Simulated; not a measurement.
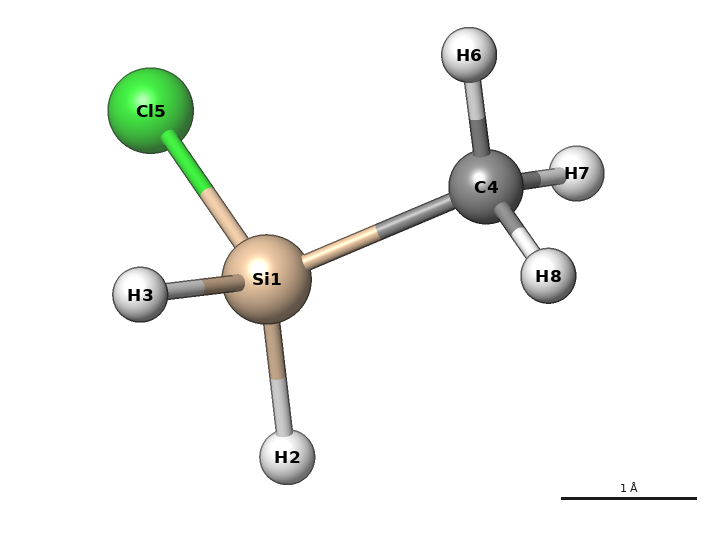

Numbered structure. The computed structure is the end point of a PBE0-D4/def2-TZVP optimisation.

Give these bond angles: H2–Si1–H3, H2–Si1–C4, H2–Si1–Cl5, C4–Si1–Cl5, Si1–C4–H6, Si1–C4–H8, H6–C4–H7, H6–C4–H8.

```json
{"angle": "H2–Si1–H3", "degrees": "109.5"}
{"angle": "H2–Si1–C4", "degrees": "111.5"}
{"angle": "H2–Si1–Cl5", "degrees": "107.2"}
{"angle": "C4–Si1–Cl5", "degrees": "109.6"}
{"angle": "Si1–C4–H6", "degrees": "110.8"}
{"angle": "Si1–C4–H8", "degrees": "110.0"}
{"angle": "H6–C4–H7", "degrees": "108.5"}
{"angle": "H6–C4–H8", "degrees": "108.4"}
```

Timing: the PBE0-D4/def2-TZVP relaxation behind this (8 atoms in its input) needed 2.9 s of wall time on 8 threads of Arm Neoverse V2. The host was shared, so the time is rough. The program was a development build.
